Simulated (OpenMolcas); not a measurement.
C$_{2}$H$_{7}$NSi: excited-state calculation (part 1 of 3)

The run: excited-state calculation of C$_{2}$H$_{7}$NSi, SMILES C=C[SiH2]N. Method and program: CASPT2/6-31G (OpenMolcas 26.06).

The geometry comes from this level: PBE0-D4/def2-TZVP.

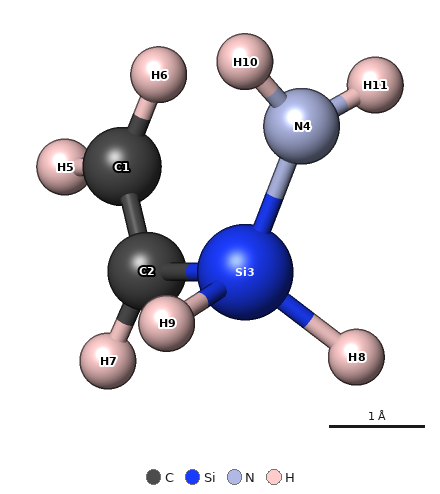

Figure 1. The structure (ball-and-stick view, seen at a tilt; atoms are numbered from 1 in the order of the input).

## Input file
```
>>> EXPORT MOLCAS_PRINT=2
&GATEWAY
Coord=mol.xyz
Basis=6-31G
Group=NoSym
RICD
&SEWARD
&RASSCF
FileOrb=$CurrDir/step2.RasOrb
Spin=1
Nactel=2 0 0
Inactive=19
Ras2=2
CIRoot=2 2 1
OrbListing=Nothing
&CASPT2
RMultistate=all
IPEA=0
Shift=0.1
&RASSI
NrOfJobIphs=1 all
IphNames
JOBMIX
EJob
```

## File mol.xyz
```
11

C     -0.676100     1.337000    -0.945000
C      0.089300     1.208600     0.135100
Si     0.596500    -0.444500     0.832600
N      0.002900    -1.803700    -0.028600
H     -0.967100     2.304600    -1.344700
H     -1.046800     0.465600    -1.479100
H      0.433000     2.116700     0.631600
H      0.099500    -0.536600     2.232600
H      2.083200    -0.516700     0.836000
H      0.404900    -2.086000    -0.906300
H     -0.953800    -2.102100     0.056300
```

Launched with:
```bash
export MOLCAS_MEM=1860
pymolcas step5.input > step5.log
```

## Log
```
--- Start Module: gateway ---

                                              &GATEWAY

                       available to each process: 1.9 GB of memory, 1 thread

++    Symmetry information:
      ---------------------

                    Character Table for C1

                             E
                    a        1  x, y, xy, Rz, z, xz, Ry, yz, Rx, I
--

++    Basis set information:
      ----------------------

      Basis set label: C.6-31G.........

      Electronic valence basis set:
      ------------------
      Associated Effective Charge   6.000000 au
      Associated Actual Charge      6.000000 au
      Nuclear Model: Point charge

      Shell  nPrim  nBasis  Cartesian Spherical Contaminant
         s      10       3        X
         p       4       2        X

      Basis set label: SI.6-31G.........

      Electronic valence basis set:
      ------------------
      Associated Effective Charge  14.000000 au
      Associated Actual Charge     14.000000 au
      Nuclear Model: Point charge

      Shell  nPrim  nBasis  Cartesian Spherical Contaminant
         s      16       4        X
         p      10       3        X

      Basis set label: N.6-31G.........

      Electronic valence basis set:
      ------------------
      Associated Effective Charge   7.000000 au
      Associated Actual Charge      7.000000 au
      Nuclear Model: Point charge

      Shell  nPrim  nBasis  Cartesian Spherical Contaminant
         s      10       3        X
         p       4       2        X

      Basis set label: H.6-31G.........

      Electronic valence basis set:
      ------------------
      Associated Effective Charge   1.000000 au
      Associated Actual Charge      1.000000 au
      Nuclear Model: Point charge

      Shell  nPrim  nBasis  Cartesian Spherical Contaminant
         s       4       2        X
--

++    Molecular structure info:
      -------------------------

                    ************************************************
                    **** Cartesian Coordinates / bohr, angstrom ****
                    ************************************************

     Center  Label                x              y              z                     x              y              z
        1      C1              -1.277644       2.526564      -1.785791             -0.676100       1.337000      -0.945000
        2      C2               0.168753       2.283923       0.255302              0.089300       1.208600       0.135100
        3      SI3              1.127222      -0.839983       1.573386              0.596500      -0.444500       0.832600
        4      N4               0.005480      -3.408499      -0.054046              0.002900      -1.803700      -0.028600
        5      H5              -1.827554       4.355063      -2.541115             -0.967100       2.304600      -1.344700
        6      H6              -1.978165       0.879856      -2.795094             -1.046800       0.465600      -1.479100
        7      H7               0.818251       3.999983       1.193551              0.433000       2.116700       0.631600
        8      H8               0.188028      -1.014027       4.219003              0.099500      -0.536600       2.232600
        9      H9               3.936677      -0.976421       1.579811              2.083200      -0.516700       0.836000
       10      H10              0.765150      -3.941969      -1.712659              0.404900      -2.086000      -0.906300
       11      H11             -1.802421      -3.972393       0.106392             -0.953800      -2.102100       0.056300

                    ***************************************
                    *    InterNuclear Distances / bohr    *
                    ***************************************

               1 C1            2 C2            3 SI3           4 N4            5 H5            6 H6
    1 C1       0.000000
    2 C2       2.513364        0.000000
    3 SI3      5.329267        3.523464        0.000000
    4 N4       6.314295        5.703159        3.241005        0.000000
    5 H5       2.053369        4.011833        7.255916        8.355742        0.000000
    6 H6       2.054524        3.985671        5.628934        5.462434        3.487728        0.000000
    7 H7       3.929405        2.060831        4.864670        7.556633        4.590653        5.784845
    8 H8       7.123309        5.156333        2.812768        4.901608        8.865037        7.581341
    9 H9       7.126523        5.155718        2.812774        4.902938        8.867532        7.587551
   10 H10      6.783824        6.556698        4.533376        1.900706        8.732078        5.652207
   11 H11      6.789123        6.561188        4.532866        1.900585        8.738218        5.656309

               7 H7            8 H8            9 H9           10 H10          11 H11
    7 H7       0.000000
    8 H8       5.889893        0.000000
    9 H9       5.885438        4.584661        0.000000
   10 H10      8.457155        6.640069        5.449166        0.000000
   11 H11      8.462188        5.443104        6.639583        3.146790        0.000000

                    *******************************************
                    *    InterNuclear Distances / angstrom    *
                    *******************************************

               1 C1            2 C2            3 SI3           4 N4            5 H5            6 H6
    1 C1       0.000000
    2 C2       1.330015        0.000000
    3 SI3      2.820127        1.864537        0.000000
    4 N4       3.341381        3.017982        1.715066        0.000000
    5 H5       1.086596        2.122971        3.839665        4.421668        0.000000
    6 H6       1.087207        2.109126        2.978703        2.890596        1.845626        0.000000
    7 H7       2.079351        1.090545        2.574272        3.998798        2.429269        3.061208
    8 H8       3.769493        2.728614        1.488453        2.593819        4.691176        4.011873
    9 H9       3.771194        2.728288        1.488456        2.594523        4.692496        4.015159
   10 H10      3.589845        3.469655        2.398959        1.005810        4.620817        2.991019
   11 H11      3.592649        3.472031        2.398689        1.005746        4.624066        2.993190

               7 H7            8 H8            9 H9           10 H10          11 H11
    7 H7       0.000000
    8 H8       3.116797        0.000000
    9 H9       3.114440        2.426098        0.000000
   10 H10      4.475334        3.513773        2.883575        0.000000
   11 H11      4.477997        2.880367        3.513516        1.665210        0.000000

                    **************************************
                    *    Valence Bond Angles / degree    *
                    **************************************
                          Atom centers                 Phi
                      2 C2       1 C1       5 H5       122.60
                      2 C2       1 C1       6 H6       121.18
                      5 H5       1 C1       6 H6       116.21
                      1 C1       2 C2       7 H7       118.08
                      8 H8       3 SI3      9 H9       109.17
                     10 H10      4 N4      11 H11      111.75

           ***************************************************************
           *              Valence Dihedral Angles / degree               *
           ***************************************************************
                    Atom centers                       Phi1     Phi2     Theta
           5 H5       1 C1       2 C2       7 H7        122.60   118.08    -0.00
           6 H6       1 C1       2 C2       7 H7        121.18   118.08  -180.00
--

            Nuclear Potential Energy            159.29322783 au

--- Stop Module: gateway /rc=_RC_ALL_IS_WELL_ ---

--- Start Module: seward ---

                                              &SEWARD

                       available to each process: 1.9 GB of memory, 1 thread

               SEWARD will generate:
                  Multipole Moment integrals up to order  2
                  Kinetic Energy integrals
                  Nuclear Attraction integrals (point charge)
                  One-Electron Hamiltonian integrals
                  Velocity integrals
                  Orbital angular momentum around (  0.2520  -0.1941   0.3416 )
                  Velocity quadrupole around (  0.2520  -0.1941   0.3416 )
                  RI decomposed two-electron repulsion integrals stored Cholesky style
                   - acCD auxiliary basis
                   - CD Threshold:   1.00E-04

                   Integrals are discarded if absolute value <: 1.00E-14
                   Integral cutoff threshold is set to       <: 1.00E-16

            Nuclear Potential Energy            159.29322783 au

      Basis set specifications :
      Symmetry species         a
      Basis functions           54

--- Stop Module: seward /rc=_RC_ALL_IS_WELL_ ---

--- Start Module: rasscf ---

                                              &RASSCF

                       available to each process: 1.9 GB of memory, 1 thread

      Header of the ONEINT file:
      --------------------------

      OrdInt status: non-squared

      Cartesian coordinates in angstrom:
      -----------------------------------------------------
      No.  Label        X            Y            Z
      -----------------------------------------------------
       1   C1        -0.67610000   1.33700000  -0.94500000
       2   C2         0.08930000   1.20860000   0.13510000
       3   SI3        0.59650000  -0.44450000   0.83260000
       4   N4         0.00290000  -1.80370000  -0.02860000
       5   H5        -0.96710000   2.30460000  -1.34470000
       6   H6        -1.04680000   0.46560000  -1.47910000
       7   H7         0.43300000   2.11670000   0.63160000
       8   H8         0.09950000  -0.53660000   2.23260000
       9   H9         2.08320000  -0.51670000   0.83600000
      10   H10        0.40490000  -2.08600000  -0.90630000
      11   H11       -0.95380000  -2.10210000   0.05630000
      -----------------------------------------------------
      Nuclear repulsion energy =  159.29322783

++    Wave function specifications:
      -----------------------------

      Number of closed shell electrons          38
      Number of electrons in active shells       2
      Max number of holes in RAS1 space          0
      Max nr of electrons in RAS3 space          0
      Number of inactive orbitals               19
      Number of active orbitals                  2
      Number of secondary orbitals              33
      Spin quantum number                      0.0
      State symmetry                             1
--

++    Orbital specifications:
      -----------------------

      Symmetry species                           1
                                                 a
      Frozen orbitals                            0
      Inactive orbitals                         19
      Active orbitals                            2
      RAS1 orbitals                              0
      RAS2 orbitals                              2
      RAS3 orbitals                              0
      Secondary orbitals                        33
      Deleted orbitals                           0
      Number of basis functions                 54
--

++    CI expansion specifications:
      ----------------------------

      Number of CSFs                             3
      Number of spin combinations                3
      Number of determinants                     4
      Number of root(s) required                 2
      Root chosen for geometry opt.              2
      CI roots used                              1     2
      weights                                0.500 0.500
      highest root included in the CI            2
      max. size of the explicit Hamiltonian      3
--

++    Optimization specifications:
      ----------------------------

      RASSCF algorithm: LK RI/DF
      Maximum number of macro iterations       200
      Maximum number of SX iterations          100
      Threshold for RASSCF energy            1.000E-08
      Threshold for max MO rotation          1.000E-01
      Threshold for max BLB element          1.000E-04
      Level shift parameter                  5.000E-01
      Make Quasi-Newton update
--

      The MO-coefficients are taken from the file:
      step2.RasOrb
      Title: RASSCF average (pseudo-natural) orbitals

      Total molecular charge    0.00

      ************************************************************************************************************************
      *                                            Wave function control section                                             *
      ************************************************************************************************************************

                                         RASSCF iterations: Energy and convergence statistics
                                         ----------------------------------------------------
```

Cost: the OpenMolcas run behind this (11 atoms in its input) needed 3.9 s of wall time on one thread of Intel Xeon Platinum 8259CL (Skylake/Cascade Lake). The host was shared with other jobs.
